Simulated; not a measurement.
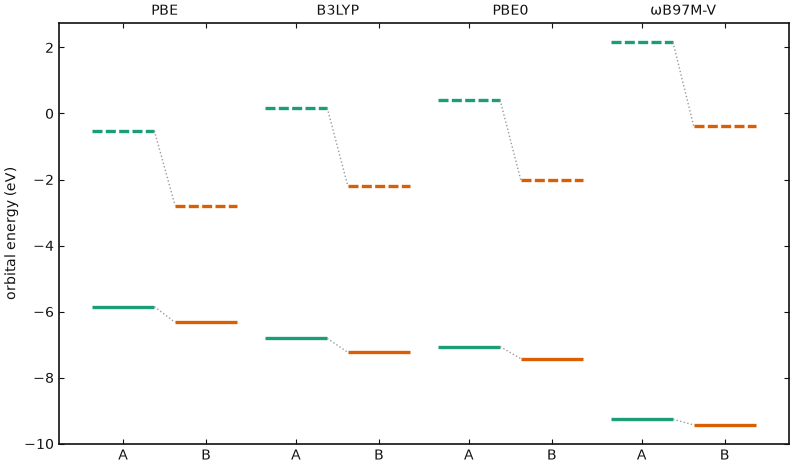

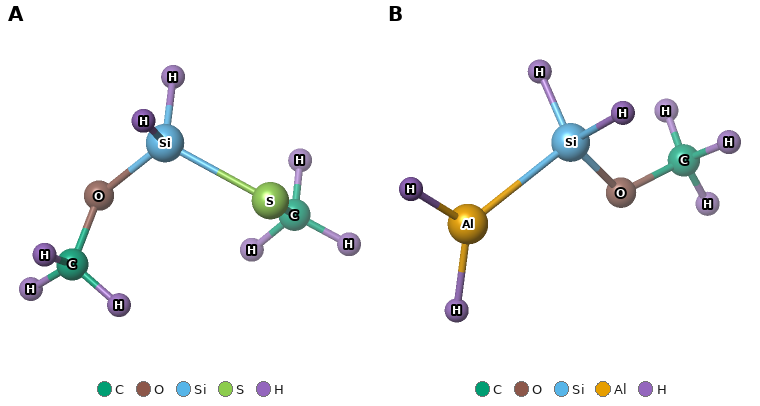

One change: A, C₂H₈OSSi (SMILES CO[SiH2]SC), becomes B, CH₇AlOSi (SMILES CO[SiH2][AlH2]). CH₃S (bound through S) on Si is replaced by AlH₂. HOMO (solid) and LUMO (dashed) computed in def2-TZVPP at PBE0-D4/def2-TZVP geometries, both minima by their frequencies, gas phase. Empty levels above zero depend strongly on the basis.

**What does the change do to HOMO and LUMO?**

PBE: the HOMO falls by 0.48 eV, the LUMO falls by 2.27 eV, and the separation goes from 5.33 to 3.54 eV. B3LYP: the HOMO falls by 0.42 eV, the LUMO falls by 2.38 eV, and the separation goes from 6.98 to 5.03 eV. PBE0: the HOMO falls by 0.37 eV, the LUMO falls by 2.43 eV, and the separation goes from 7.47 to 5.40 eV. ωB97M-V: the HOMO falls by 0.17 eV, the LUMO falls by 2.54 eV, and the separation goes from 11.42 to 9.05 eV.

**Do the functionals agree on the effect?**

They agree on the direction for both levels; the HOMO shift lies between −0.48 and −0.17 eV and the LUMO shift between −2.54 and −2.27 eV, while the separations themselves differ by up to 6.1 eV between functionals.

Note: one conformer of each flexible molecule.
